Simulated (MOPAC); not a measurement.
**Geometry relaxation of CH3NSn (charge +1) (part 1 of 2)**

The run: geometry relaxation of CH3NSn, charge +1, multiplicity 2. Method and program: PM6-D3H4, unrestricted, dispersion D3H4 (MOPAC 23.2.5).

The geometry was optimised with PM6-D3H4.

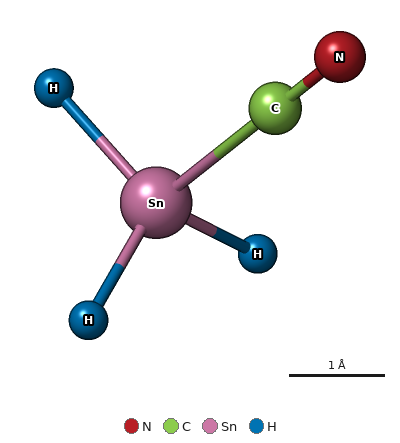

**Figure 1.** The starting structure (ball-and-stick view, seen at a tilt). Sticks mark near contacts.

### Summary

```tsv
quantity	value
outcome	converged
total energy	−14.849565 hartree
dispersion energy	−0.000577 hartree
heat of formation	308.11 kcal/mol
basis functions	15
largest force	0.005 eV/Å
⟨S²⟩	0.777
hardware	1 thread of Intel Xeon (Granite Rapids), 64 GiB of memory available, shared host
peak memory	0.07 GiB
```

### Remarks

Notes on the run: HEAT OF FORMATION IS ESSENTIALLY STATIONARY. MOPAC's energies along a path are heats of formation.

### The input (job.mop)
```
DISP UHF DOUBLET CYCLES=300 CHARGE=1 GNORM=0.05 PM6-D3H4 THREADS=1 AUX(PRECISION=6)
CH3NSn, PM6-D3H4

N      2.048357 +1    -0.918024 +1     1.315394 +1
C      1.145119 +1    -0.513512 +1     0.726856 +1
Sn    -0.513553 +1     0.230894 +1    -0.354974 +1
H     -0.077632 +1     1.828128 +1    -0.714506 +1
H     -0.608963 +1    -0.791167 +1    -1.702778 +1
H     -1.805263 +1     0.082907 +1     0.731290 +1
```

Command:
```bash
mopac job.mop
```

### The program's output
```
MOPAC v23.2.5
PM6-D3H4 CALCULATION RESULTS

 *  PM6-D3H4   - CORRECT DISPERSION AND HYDROGEN BOND TERMS USING THE D3H4 METHOD
 *  DOUBLET    - SPIN STATE DEFINED AS A DOUBLET
 *  UHF        - UNRESTRICTED HARTREE-FOCK CALCULATION
 *
 *
 *
 *                 CHARGE ON SYSTEM = +1
 *
 *
 *
 *  THREADS=1  - MULTI-THREADING NOT USED
 *  CYCLES=    - DO A MAXIMUM OF 300 STEPS
 *  GNORM      - EXIT WHEN GRADIENT NORM DROPS BELOW 0.050
 *  AUX        - OUTPUT AUXILIARY INFORMATION
 *  DISP       - PRINT DISPERSION AND HYDROGEN BOND ENERGIES
DISP UHF DOUBLET CYCLES=300 CHARGE=1 GNORM=0.05 PM6-D3H4 THREADS=1 AUX(PRECISION=6)
 CH3NSn, PM6-D3H4

   ATOM   CHEMICAL          X               Y               Z
  NUMBER   SYMBOL      (ANGSTROMS)     (ANGSTROMS)     (ANGSTROMS)

     1       N          2.04835700  *  -0.91802400  *   1.31539400  *
     2       C          1.14511900  *  -0.51351200  *   0.72685600  *
     3      Sn         -0.51355300  *   0.23089400  *  -0.35497400  *
     4       H         -0.07763200  *   1.82812800  *  -0.71450600  *
     5       H         -0.60896300  *  -0.79116700  *  -1.70277800  *
     6       H         -1.80526300  *   0.08290700  *   0.73129000  *

          CARTESIAN COORDINATES

    NO.       ATOM           X           Y           Z

     1         N          2.0484     -0.9180      1.3154
     2         C          1.1451     -0.5135      0.7269
     3        Sn         -0.5136      0.2309     -0.3550
     4         H         -0.0776      1.8281     -0.7145
     5         H         -0.6090     -0.7912     -1.7028
     6         H         -1.8053      0.0829      0.7313

           Empirical Formula: C H3 N Sn  =     6 atoms

      MOLECULAR POINT GROUP   :   C3v

 DOUBLET STATE CALCULATION

          UHF CALCULATION, NO. OF ALPHA ELECTRONS =    8
                           NO. OF BETA  ELECTRONS =    7

          Geometry optimization using EF

          DIAGONAL MATRIX USED AS START HESSIAN
```

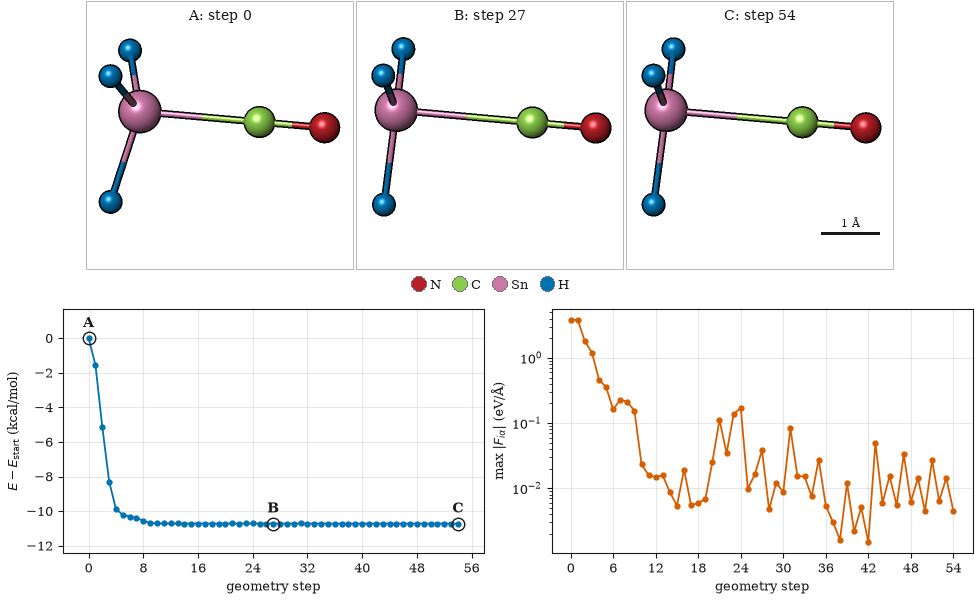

**Figure 2.** Frames of the relaxation (ball-and-stick view, seen at a tilt) above the curves, on which the letters mark them (steps are counted from 0).

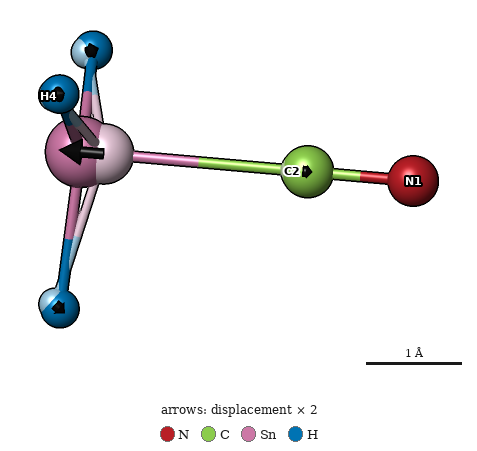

**Figure 3.** Start (faint) and end (solid) with the displacements as black arrows, magnified 2 times (ball-and-stick view, seen at a tilt). The two geometries are laid on each other by the best rigid fit. After 54 geometry steps the energy has fallen by 10.7 kcal/mol. Largest force component: 3.9 eV/Å at the start, 0.0045 eV/Å at the end. The largest move after the best rigid fit is that of Sn3, 0.24 Å. Largest moves by element: Sn 0.24 Å, H 0.07 Å, C 0.05 Å, N 0.02 Å. Distances before and after: C2–Sn3 2.116 → 2.410 Å, N1–C2 1.151 → 1.121 Å. Among the angles that change: C2–Sn3–H4 103.8° → 93.6°, H4–Sn3–H5 114.5° → 119.6°. (Atoms are counted from 1 in the order of the input.)

```
 CYCLE:     1 TIME:   0.008 TIME LEFT:  2.00D  GRAD.:   149.834 HEAT:  318.8254
 CYCLE:     2 TIME:   0.004 TIME LEFT:  2.00D  GRAD.:   147.448 HEAT:  317.2703
 CYCLE:     3 TIME:   0.000 TIME LEFT:  2.00D  GRAD.:    56.565 HEAT:  313.6894
 CYCLE:     4 TIME:   0.004 TIME LEFT:  2.00D  GRAD.:    38.820 HEAT:  310.5362
 CYCLE:     5 TIME:   0.000 TIME LEFT:  2.00D  GRAD.:    23.523 HEAT:  308.9444
 CYCLE:     6 TIME:   0.004 TIME LEFT:  2.00D  GRAD.:    12.900 HEAT:  308.6104
 CYCLE:     7 TIME:   0.000 TIME LEFT:  2.00D  GRAD.:     7.146 HEAT:  308.5099
 CYCLE:     8 TIME:   0.004 TIME LEFT:  2.00D  GRAD.:     8.184 HEAT:  308.4331
 CYCLE:     9 TIME:   0.004 TIME LEFT:  2.00D  GRAD.:     8.595 HEAT:  308.2636
 CYCLE:    10 TIME:   0.000 TIME LEFT:  2.00D  GRAD.:     4.443 HEAT:  308.1445
 CYCLE:    11 TIME:   0.004 TIME LEFT:  2.00D  GRAD.:     1.406 HEAT:  308.1152
 CYCLE:    12 TIME:   0.000 TIME LEFT:  2.00D  GRAD.:     0.852 HEAT:  308.1121
 CYCLE:    13 TIME:   0.004 TIME LEFT:  2.00D  GRAD.:     0.840 HEAT:  308.1107
 CYCLE:    14 TIME:   0.000 TIME LEFT:  2.00D  GRAD.:     0.745 HEAT:  308.1097
 CYCLE:    15 TIME:   0.004 TIME LEFT:  2.00D  GRAD.:     0.443 HEAT:  308.1087
 CYCLE:    16 TIME:   0.000 TIME LEFT:  2.00D  GRAD.:     0.299 HEAT:  308.1085
 CYCLE:    17 TIME:   0.004 TIME LEFT:  2.00D  GRAD.:     0.652 HEAT:  308.1086
 CYCLE:    18 TIME:   0.000 TIME LEFT:  2.00D  GRAD.:     0.265 HEAT:  308.1080
 CYCLE:    19 TIME:   0.004 TIME LEFT:  2.00D  GRAD.:     0.213 HEAT:  308.1079
 CYCLE:    20 TIME:   0.000 TIME LEFT:  2.00D  GRAD.:     0.240 HEAT:  308.1077
 CYCLE:    21 TIME:   0.004 TIME LEFT:  2.00D  GRAD.:     1.222 HEAT:  308.1080
 CYCLE:    22 TIME:   0.004 TIME LEFT:  2.00D  GRAD.:     4.334 HEAT:  308.1145
 CYCLE:    23 TIME:   0.004 TIME LEFT:  2.00D  GRAD.:     1.547 HEAT:  308.1085
 CYCLE:    24 TIME:   0.004 TIME LEFT:  2.00D  GRAD.:     5.589 HEAT:  308.1101
 CYCLE:    25 TIME:   0.008 TIME LEFT:  2.00D  GRAD.:     6.987 HEAT:  308.1124
 CYCLE:    26 TIME:   0.000 TIME LEFT:  2.00D  GRAD.:     0.472 HEAT:  308.1073
 CYCLE:    27 TIME:   0.004 TIME LEFT:  2.00D  GRAD.:     0.616 HEAT:  308.1083
 CYCLE:    28 TIME:   0.000 TIME LEFT:  2.00D  GRAD.:     1.707 HEAT:  308.1076
 CYCLE:    29 TIME:   0.004 TIME LEFT:  2.00D  GRAD.:     0.282 HEAT:  308.1069
 CYCLE:    30 TIME:   0.000 TIME LEFT:  2.00D  GRAD.:     0.622 HEAT:  308.1068
 CYCLE:    31 TIME:   0.004 TIME LEFT:  2.00D  GRAD.:     0.413 HEAT:  308.1067
 CYCLE:    32 TIME:   0.000 TIME LEFT:  2.00D  GRAD.:     3.885 HEAT:  308.1100
 CYCLE:    33 TIME:   0.004 TIME LEFT:  2.00D  GRAD.:     0.549 HEAT:  308.1065
 CYCLE:    34 TIME:   0.004 TIME LEFT:  2.00D  GRAD.:     0.749 HEAT:  308.1064
 CYCLE:    35 TIME:   0.000 TIME LEFT:  2.00D  GRAD.:     0.305 HEAT:  308.1063
 CYCLE:    36 TIME:   0.000 TIME LEFT:  2.00D  GRAD.:     1.350 HEAT:  308.1068
 CYCLE:    37 TIME:   0.004 TIME LEFT:  2.00D  GRAD.:     0.231 HEAT:  308.1063
 CYCLE:    38 TIME:   0.000 TIME LEFT:  2.00D  GRAD.:     0.166 HEAT:  308.1062
 CYCLE:    39 TIME:   0.000 TIME LEFT:  2.00D  GRAD.:     0.064 HEAT:  308.1062
 CYCLE:    40 TIME:   0.004 TIME LEFT:  2.00D  GRAD.:     0.623 HEAT:  308.1063
 CYCLE:    41 TIME:   0.000 TIME LEFT:  2.00D  GRAD.:     0.095 HEAT:  308.1062
 CYCLE:    42 TIME:   0.004 TIME LEFT:  2.00D  GRAD.:     0.233 HEAT:  308.1062
 CYCLE:    43 TIME:   0.000 TIME LEFT:  2.00D  GRAD.:     0.065 HEAT:  308.1062
 CYCLE:    44 TIME:   0.000 TIME LEFT:  2.00D  GRAD.:     2.341 HEAT:  308.1077
 CYCLE:    45 TIME:   0.004 TIME LEFT:  2.00D  GRAD.:     0.230 HEAT:  308.1063
 CYCLE:    46 TIME:   0.000 TIME LEFT:  2.00D  GRAD.:     0.734 HEAT:  308.1064
 CYCLE:    47 TIME:   0.004 TIME LEFT:  2.00D  GRAD.:     0.211 HEAT:  308.1062
 CYCLE:    48 TIME:   0.000 TIME LEFT:  2.00D  GRAD.:     1.585 HEAT:  308.1070
 CYCLE:    49 TIME:   0.004 TIME LEFT:  2.00D  GRAD.:     0.260 HEAT:  308.1063
 CYCLE:    50 TIME:   0.000 TIME LEFT:  2.00D  GRAD.:     0.681 HEAT:  308.1064
 CYCLE:    51 TIME:   0.004 TIME LEFT:  2.00D  GRAD.:     0.167 HEAT:  308.1062
 CYCLE:    52 TIME:   0.000 TIME LEFT:  2.00D  GRAD.:     1.291 HEAT:  308.1068
 CYCLE:    53 TIME:   0.000 TIME LEFT:  2.00D  GRAD.:     0.272 HEAT:  308.1063
 CYCLE:    54 TIME:   0.004 TIME LEFT:  2.00D  GRAD.:     0.699 HEAT:  308.1064
 CYCLE:    55 TIME:   0.000 TIME LEFT:  2.00D  GRAD.:     0.165 HEAT:  308.1062

 HEAT OF FORMATION IS ESSENTIALLY STATIONARY

 -------------------------------------------------------------------------------
 DISP UHF DOUBLET CYCLES=300 CHARGE=1 GNORM=0.05 PM6-D3H4 THREADS=1 AUX(PRECISION=6)
 CH3NSn, PM6-D3H4

     GEOMETRY OPTIMISED USING EIGENVECTOR FOLLOWING (EF).
     SCF FIELD WAS ACHIEVED

                              PM6-D3H4 CALCULATION

          FINAL HEAT OF FORMATION =        308.10624 KCAL/MOL =    1289.11650 KJ/MOL

          TOTAL ENERGY            =      -9318.24302 KCAL/MOL = ELECTRONIC ENERGY + CORE-CORE REPULSION
          ENERGY OF ATOMS         =       9626.69270 KCAL/MOL
                              SUM =        308.44968 KCAL/MOL
          DISPERSION ENERGY       =         -0.36234 KCAL/MOL
          H - H CORRECTION ENERGY =          0.01890 KCAL/MOL
                              SUM =        308.10624 KCAL/MOL = FINAL HEAT OF FORMATION

          TOTAL ENERGY            =       -404.07726 EV
          ELECTRONIC ENERGY       =       -969.99317 EV
          CORE-CORE REPULSION     =        565.91591 EV
          COSMO AREA              =        113.34 SQUARE ANGSTROMS
          COSMO VOLUME            =        100.73 CUBIC ANGSTROMS

          GRADIENT NORM           =          0.16453          =       0.06717 PER ATOM
          IONIZATION POTENTIAL    =         16.946442 EV
          ALPHA SOMO LUMO (EV)    =        -17.012 -5.013
          BETA  SOMO LUMO (EV)    =        -16.946 -9.257
          NO. OF ALPHA ELECTRONS  =          8
          NO. OF BETA  ELECTRONS  =          7
          MOLECULAR WEIGHT        =        147.7314         POINT GROUP:  C3v

          MOLECULAR DIMENSIONS (Angstroms)

            Atom       Atom       Distance
            H     5    N     1     4.01125
            H     6    H     4     2.92429
            N     1    H     4     2.29641

          SCF CALCULATIONS        =         68

          WALL-CLOCK TIME         =      0.129 SECONDS
          COMPUTATION TIME        =      0.073 SECONDS

   ATOM   CHEMICAL          X               Y               Z
  NUMBER   SYMBOL      (ANGSTROMS)     (ANGSTROMS)     (ANGSTROMS)

     1       N          2.14693397  *  -0.96205842  *   1.38125449  *
     2       C          1.26794934  *  -0.56942538  *   0.80675883  *
     3      Sn         -0.62134912  *   0.27939923  *  -0.42566162  *
     4       H          0.06935098  *   1.80931659  *  -0.63591944  *
     5       H         -0.47764434  *  -0.87796144  *  -1.65100764  *
     6       H         -1.70529293  *   0.01931944  *   0.84666552  *

                             CARTESIAN COORDINATES

   1    N        2.146933967    -0.962058424     1.381254493
   2    C        1.267949340    -0.569425377     0.806758825
   3   Sn       -0.621349120     0.279399229    -0.425661623
   4    H        0.069350977     1.809316591    -0.635919437
   5    H       -0.477644335    -0.877961445    -1.651007637
   6    H       -1.705292929     0.019319442     0.846665525

           Empirical Formula: C H3 N Sn  =     6 atoms

      MOLECULAR POINT GROUP   :   C3v

          ALPHA EIGENVALUES
 -38.11154 -24.52117 -22.11793 -20.18123 -20.18120 -18.14467 -17.01199 -17.01154
  -5.01287  -4.24500  -4.24496  -3.40211  -1.08570  -1.08509  -0.08677

           BETA EIGENVALUES
 -37.13726 -23.34083 -20.02222 -19.35812 -19.35807 -16.94721 -16.94644  -9.25651
  -4.61156  -3.69682  -3.69679  -3.37498  -1.06014  -1.05969   0.54069

              NET ATOMIC CHARGES AND DIPOLE CONTRIBUTIONS

  ATOM NO.   TYPE          CHARGE      No. of ELECS.   s-Pop       p-Pop
    1          N           0.168312        4.8317     1.58331     3.24838
    2          C          -0.009681        4.0097     1.42111     2.58857
    3         Sn           0.781432        3.2186     1.33258     1.88599
    4          H           0.019967        0.9800     0.98003
    5          H           0.019990        0.9800     0.98001
    6          H           0.019979        0.9800     0.98002
 DIPOLE           X         Y         Z       TOTAL
 POINT-CHG.     0.136    -0.060     0.089     0.173
 HYBRID         0.925    -0.415     0.603     1.179
 SUM            1.061    -0.475     0.692     1.353

          ATOMIC ORBITAL ELECTRON POPULATIONS

     Atom    s        px        py        pz
    1  N   1.58331   1.01164   1.13592   1.10082
    2  C   1.42111   0.88636   0.84547   0.85674
    3 Sn   1.33258   0.43427   0.77351   0.67821
    4  H   0.98003
    5  H   0.98001
    6  H   0.98002

                    (SZ)    =    0.500000
                    (S**2)  =    0.777150

          ATOMIC ORBITAL SPIN POPULATIONS

    Atom   Total    s     px     py     pz
         Atomic
    1  N  0.8475  0.178  0.319  0.152  0.199
    2  C  0.0849 -0.001  0.145 -0.058 -0.000
    3 Sn  0.0517 -0.003  0.035  0.006  0.014
    4  H  0.0053  0.005
    5  H  0.0053  0.005
    6  H  0.0052  0.005

 *                    *
 * JOB ENDED NORMALLY *
 *                    *

 TOTAL JOB TIME:             0.13 SECONDS

 == MOPAC DONE ==
```

### Trajectory as extended XYZ (Å, eV, eV/Å), 55 frames, from step=0 to step=54
```
6
Properties=species:S:1:pos:R:3:forces:R:3 step=0 energy=13.82558
N     2.0484   -0.9180    1.3154   -2.1854   0.9800  -1.4240
C     1.1451   -0.5135    0.7269    3.8620  -1.7322   2.5174
Sn   -0.5136    0.2309   -0.3550   -2.4549   1.1020  -1.6011
H    -0.0776    1.8281   -0.7145    0.3276   0.0152   0.1555
H    -0.6090   -0.7912   -1.7028    0.2797  -0.2223   0.0659
H    -1.8053    0.0829    0.7313    0.1709  -0.1428   0.2863
6
Properties=species:S:1:pos:R:3:forces:R:3 step=1 energy=13.75814
N     2.0367   -0.9114    1.3041    3.8031  -1.6888   2.4446
C     1.1771   -0.5303    0.7541   -2.4872   1.0998  -1.5893
Sn   -0.5205    0.2344   -0.3605   -2.1387   0.9366  -1.3400
H    -0.0743    1.8277   -0.7121    0.3448   0.0367   0.1532
H    -0.6060   -0.7936   -1.7012    0.2885  -0.2396   0.0505
H    -1.8029    0.0811    0.7351    0.1895  -0.1447   0.2810
6
Properties=species:S:1:pos:R:3:forces:R:3 step=2 energy=13.60286
N     2.0666   -0.9257    1.3265    0.6976  -0.3106   0.4526
C     1.1879   -0.5343    0.7580    0.2940  -0.1333   0.1930
Sn   -0.5357    0.2416   -0.3715   -1.8011   0.7206  -0.9570
H    -0.0684    1.8273   -0.7053    0.3474   0.1302   0.1142
H    -0.6008   -0.7995   -1.6971    0.2630  -0.2774  -0.0344
H    -1.7980    0.0762    0.7471    0.1992  -0.1295   0.2317
6
Properties=species:S:1:pos:R:3:forces:R:3 step=3 energy=13.46612
N     2.1077   -0.9457    1.3617   -0.2834   0.1294  -0.2036
C     1.2301   -0.5521    0.7765    0.6538  -0.2945   0.4469
Sn   -0.5671    0.2565   -0.3940   -1.2073   0.2917  -0.3739
H    -0.0522    1.8331   -0.6899    0.3013   0.1297   0.0737
H    -0.5879   -0.8195   -1.6967    0.2206  -0.1707   0.0261
H    -1.7852    0.0648    0.7806    0.3149  -0.0857   0.0307
6
Properties=species:S:1:pos:R:3:forces:R:3 step=4 energy=13.39710
N     2.1470   -0.9654    1.3948   -0.4636   0.2136  -0.3365
C     1.2776   -0.5713    0.7969    0.4050  -0.1855   0.3061
Sn   -0.6019    0.2717   -0.4163   -0.4276   0.2330  -0.1401
H    -0.0278    1.8439   -0.6715    0.1719  -0.0757   0.0609
H    -0.5693   -0.8433   -1.6843    0.1735  -0.1098   0.0041
H    -1.7614    0.0526    0.7976    0.1409  -0.0756   0.1055
6
Properties=species:S:1:pos:R:3:forces:R:3 step=5 energy=13.38261
N     2.1633   -0.9735    1.4079   -0.1315   0.0664  -0.1172
C     1.2991   -0.5802    0.8094   -0.0547   0.0181   0.0031
Sn   -0.6181    0.2801   -0.4293   -0.3562  -0.0337   0.1709
H    -0.0128    1.8405   -0.6546    0.1586   0.0036   0.0086
H    -0.5561   -0.8598   -1.6772    0.1350  -0.0284   0.0302
H    -1.7479    0.0423    0.8223    0.2488  -0.0260  -0.0956
6
Properties=species:S:1:pos:R:3:forces:R:3 step=6 energy=13.37825
N     2.1701   -0.9771    1.4122   -0.0533   0.0273  -0.0574
C     1.3075   -0.5831    0.8139   -0.1617   0.0696  -0.0740
Sn   -0.6264    0.2836   -0.4328   -0.0574  -0.0293  -0.0342
H    -0.0009    1.8394   -0.6494    0.1163  -0.0387   0.0044
H    -0.5460   -0.8688   -1.6709    0.1148   0.0223   0.0549
H    -1.7350    0.0378    0.8174    0.0412  -0.0512   0.1063
6
Properties=species:S:1:pos:R:3:forces:R:3 step=7 energy=13.37493
N     2.1708   -0.9782    1.4115    0.0193  -0.0092  -0.0233
C     1.3079   -0.5825    0.8162   -0.2297   0.1042  -0.1075
Sn   -0.6293    0.2848   -0.4355   -0.0304   0.0381   0.1196
H     0.0091    1.8373   -0.6432    0.0891  -0.0501  -0.0063
H    -0.5367   -0.8718   -1.6611    0.1036  -0.0487  -0.0455
H    -1.7264    0.0320    0.8256    0.0480  -0.0343   0.0630
6
Properties=species:S:1:pos:R:3:forces:R:3 step=8 energy=13.36757
N     2.1662   -0.9781    1.4022    0.0507  -0.0050   0.0594
C     1.2978   -0.5753    0.8206   -0.2110   0.0753  -0.1675
Sn   -0.6320    0.2861   -0.4376    0.0274  -0.0838   0.1898
H     0.0380    1.8267   -0.6332    0.0318  -0.0252  -0.0288
H    -0.5088   -0.8850   -1.6518    0.0438   0.0299  -0.0083
H    -1.7026    0.0161    0.8482    0.0574   0.0088  -0.0446
6
Properties=species:S:1:pos:R:3:forces:R:3 step=9 energy=13.36241
N     2.1519   -0.9717    1.3907   -0.0020   0.0110  -0.0105
C     1.2807   -0.5677    0.8125   -0.0593   0.0153  -0.0346
Sn   -0.6250    0.2827   -0.4320   -0.0142  -0.0256   0.1542
H     0.0510    1.8189   -0.6341    0.0217   0.0067  -0.0237
H    -0.4949   -0.8836   -1.6463    0.0295  -0.0211  -0.0584
H    -1.6928    0.0097    0.8537    0.0242   0.0137  -0.0270
6
Properties=species:S:1:pos:R:3:forces:R:3 step=10 energy=13.36114
N     2.1414   -0.9667    1.3815   -0.0041   0.0134  -0.0151
C     1.2673   -0.5621    0.8075    0.0232  -0.0230   0.0198
Sn   -0.6195    0.2799   -0.4270   -0.0177  -0.0214   0.0104
H     0.0606    1.8145   -0.6378   -0.0013  -0.0047  -0.0102
H    -0.4847   -0.8833   -1.6487    0.0077   0.0226  -0.0009
H    -1.6863    0.0061    0.8574   -0.0078   0.0131  -0.0040
6
Properties=species:S:1:pos:R:3:forces:R:3 step=11 energy=13.36101
N     2.1425   -0.9668    1.3823    0.0084   0.0063   0.0038
C     1.2684   -0.5631    0.8080    0.0019  -0.0116  -0.0037
Sn   -0.6197    0.2799   -0.4270   -0.0159  -0.0125   0.0084
H     0.0582    1.8153   -0.6392    0.0024  -0.0063  -0.0076
H    -0.4868   -0.8815   -1.6501    0.0108   0.0149  -0.0040
H    -1.6884    0.0078    0.8557   -0.0076   0.0092   0.0030
6
Properties=species:S:1:pos:R:3:forces:R:3 step=12 energy=13.36094
N     2.1438   -0.9665    1.3841    0.0096   0.0086   0.0074
C     1.2701   -0.5652    0.8077   -0.0110  -0.0077  -0.0135
Sn   -0.6200    0.2799   -0.4269   -0.0149  -0.0081  -0.0005
H     0.0557    1.8158   -0.6417    0.0076  -0.0066  -0.0022
H    -0.4887   -0.8785   -1.6530    0.0129   0.0095   0.0012
H    -1.6911    0.0103    0.8541   -0.0042   0.0043   0.0076
6
Properties=species:S:1:pos:R:3:forces:R:3 step=13 energy=13.36090
N     2.1441   -0.9655    1.3848    0.0121   0.0053   0.0050
C     1.2702   -0.5668    0.8069   -0.0158  -0.0024  -0.0116
Sn   -0.6202    0.2798   -0.4266   -0.0112  -0.0033  -0.0050
H     0.0559    1.8153   -0.6433    0.0079  -0.0049   0.0019
H    -0.4879   -0.8763   -1.6545    0.0106   0.0031   0.0020
H    -1.6917    0.0114    0.8543   -0.0037   0.0023   0.0076
```
